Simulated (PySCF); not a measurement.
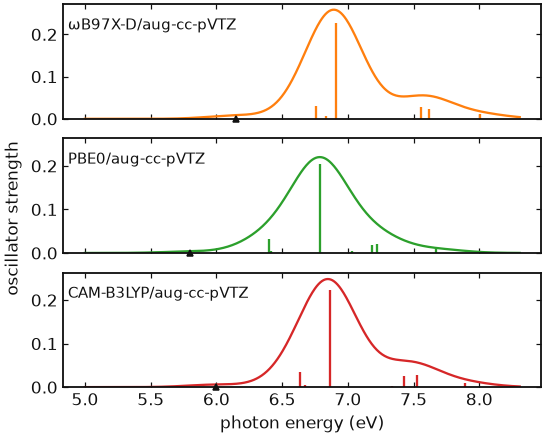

Vertical TDDFT spectra of C₅H₈ (cyclopentene), SMILES C1=CCCC1 at one geometry and several levels (PySCF, at a PBE0-D3(BJ)/def2-TZVP geometry (no frequency check)); sticks with Gaussians of 1/e half-width 0.30 eV, the triangle marks S1, which has the same leading orbital pair at all these levels. Only the lowest states were computed, so the high end is incomplete. States within 0.01 eV of each other are merged, with their strengths summed. The highest state may be half of a pair whose partner wasn't computed.

Question: How far does S1 move with the level of theory?

Answer: From lowest to highest: PBE0/aug-cc-pVTZ 5.80 eV, CAM-B3LYP/aug-cc-pVTZ 5.99 eV, ωB97X-D/aug-cc-pVTZ 6.15 eV; a spread of 0.35 eV.

Limits of at least one run: core orbitals are frozen in the response; states above the negative HOMO energy depend on the basis.

Wall-clock times with 13 atoms in the input: TDDFT PBE0/aug-cc-pVTZ, 87 s; TDDFT CAM-B3LYP/aug-cc-pVTZ, 92 s; TDDFT wB97X-D/aug-cc-pVTZ, 2.7 min. They ran on 2 threads of Intel Xeon at 2.7 GHz. Each time covers all that its run computed. The hosts were shared with other jobs, which can slow a run.
